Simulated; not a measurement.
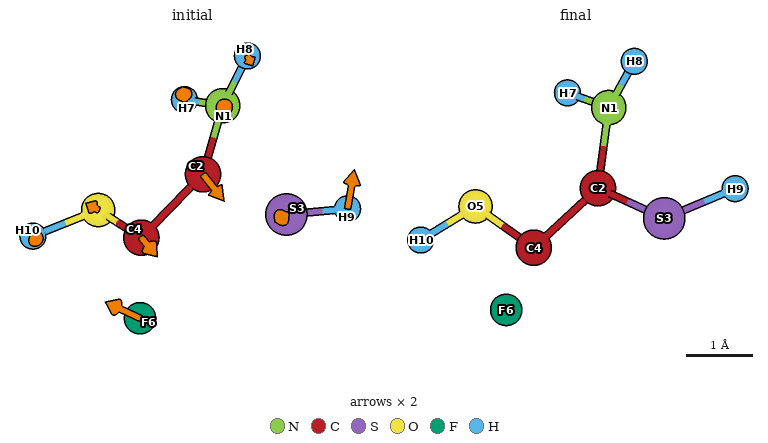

The structure of C$_{2}$H$_{4}$FNOS (multiplicity 3) before (left) and after (right) a relaxation, at one scale. The orange arrows give the displacements, magnified 2 times.

The picture is a ball-and-stick view, seen at a tilt.

All numbers below come from UKS r2SCAN50-d3bj/def2-TZVPD.

The input:
```yaml
crystal:
  periodic: [false, false, false]
  atoms:
    - {symbol: N, position_ang: [-0.112594, -1.305983, -0.793476]}
    - {symbol: C, position_ang: [0.145059, -0.305145, 0.057801]}
    - {symbol: S, position_ang: [0.616598, -0.677849, 2.053274]}
    - {symbol: C, position_ang: [-0.253757, 1.018476, -0.198623]}
    - {symbol: O, position_ang: [-0.660158, 1.120786, -1.442636]}
    - {symbol: F, position_ang: [0.053303, 1.968165, 1.093844]}
    - {symbol: H, position_ang: [-0.426464, -1.003011, -1.613325]}
    - {symbol: H, position_ang: [0.799851, -2.048901, -0.469188]}
    - {symbol: H, position_ang: [-0.128661, -1.439711, 2.246191]}
    - {symbol: H, position_ang: [-0.077818, 2.142451, -1.533644]}
basis:
  gaussian: {orbitals: def2-TZVPD}
magnetization: {spin_polarized: true, initial_magnetization: 2}
hamiltonian: {xc: {name: r2SCAN50}, dispersion: d3bj}
relax: {f_tol: 0.001, max_steps: 3}
```

Launched with:
```bash
dft run in.yaml --threads 4 --pin off --events-out ev --progress --plain --max-ram 10444MiB
```

> What changed between the two?

The relaxation stopped without meeting its thresholds, so the last structure isn't shown to be converged. The input was poor on purpose: steps. F6 moves most after the best rigid fit: 0.36 Å. By element the largest moves are F 0.36 Å, H 0.32 Å, C 0.28 Å, S 0.20 Å, N 0.19 Å, O 0.14 Å. Some distances before and after: N1–S3 3.005 → 2.726 Å, C2–S3 2.084 → 1.809 Å, N1–H8 1.221 → 1.033 Å, S3–H9 1.083 → 1.262 Å. Among the angles between lasting bonds that change: C2–N1–H8 98.2° → 115.1°, H7–N1–H8 133.3° → 123.2°, C4–O5–H10 89.3° → 98.0°. The energy falls by 5.446 eV in 2 geometry steps. The largest force component goes from 10 to 3.5 eV/Å.

Run time: the run behind this (10 atoms in its input) lasted 80 s of wall time on 4 threads of Arm Neoverse V1. The host was shared with other jobs. The program was a development build.
